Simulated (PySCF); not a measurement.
**C6H7OPSi: density, localisation and related maps**

```xyz
16

O    -2.5531   -2.0145   -0.7518
C    -2.6252   -0.8905   -0.3267
C    -1.4760   -0.0258   -0.0083
C    -1.7135    1.2544    0.4740
P    -0.4887    2.4014    0.8971
C     0.9292    1.4639    0.5363
C     0.9739    0.1674    0.0492
Si    2.6376   -0.6905   -0.2602
C    -0.1950   -0.5374   -0.2089
H    -3.6082   -0.4121   -0.1383
H    -2.7446    1.5658    0.5978
H     1.8725    1.9662    0.7177
H     2.6022   -1.2868   -1.5949
H     3.6971    0.3149   -0.1685
H     2.8153   -1.7202    0.7649
H    -0.1311   -1.5472   -0.5907
```

Geometry: GFN2-xTB.

These are results of PySCF, PBE0/pcSseg-1, SCF density, gas phase, non-relativistic, not measurements.

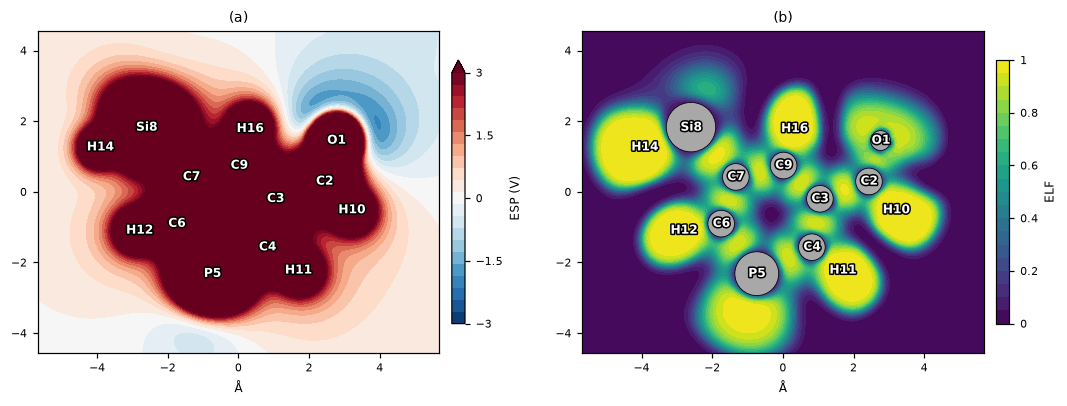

Figure 1. (a) electrostatic potential; (b) electron localisation function on the plane of atoms C4, P5 and C6. Grey discs cover the atomic cores in the ELF map.

> Interpret the plot.

Atoms in the plane: O, C, P, Si and H.
C–O (1.20 Å): the ELF peaks at about 0.85 between the atoms (a multiple bond).
C–C (1.39 Å): the ELF peaks at about 0.95 between the atoms, as expected for a covalent bond.
C–P (1.73 Å): the ELF peaks at about 0.95 between the atoms: localised, covalent bonding.
C–Si (1.90 Å): the ELF peaks at about 1 between the atoms: localised, covalent bonding.
C–H (1.08 Å): the ELF climbs to about 1 towards the hydrogen, as it does in any bond to H: a covalent bond by its length.
The ELF also peaks beside P5 and O1, away from the bonds: lone-pair regions.
In this plane, outside the dense part of the molecule, the potential is most negative (−1.9 V) near O1.

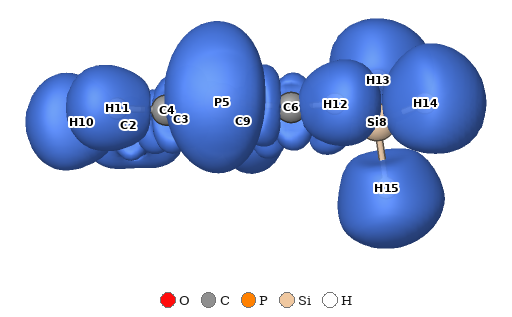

Figure 2. Isosurface of the electron localisation function at 0.75 (blue), seen from one side. Core shells and regions of very low density are left out.

> Describe the localisation domains.

At this value the surface marks out five regions between bonded C–C atoms (shared pairs), two regions between bonded C–P atoms (shared pairs), one region between bonded C–Si atoms (shared pairs), seven regions around hydrogen nuclei, one region on O in which the atom's valence shell and bonds are merged and one lobe on P, pointing away from the bonds (lone pairs).

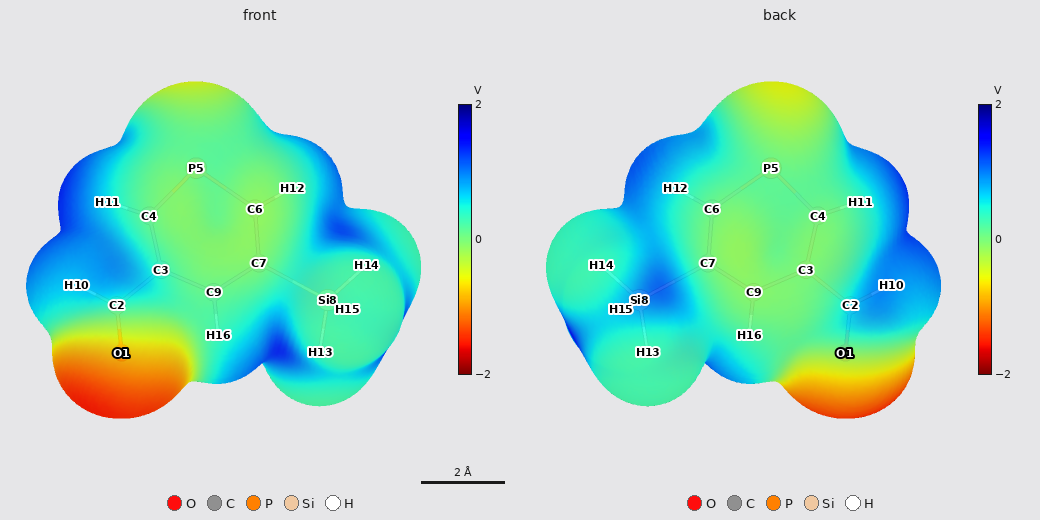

Figure 3. The electrostatic potential painted on the density surface at 0.002 e/bohr³, seen from the front and from behind; the colour scale runs from red (negative) to blue (positive).

> Describe the electrostatic potential map.

The most negative region (about −1.5 V) lies over O1, the most positive (about +1.4 V) over Si8 and H11. O1 is a likely acceptor of a hydrogen bond.

The PBE0/pcSseg-1 NMR shielding run behind this (16 atoms in its input) took 2.1 min of wall time on one thread (processor not recorded).
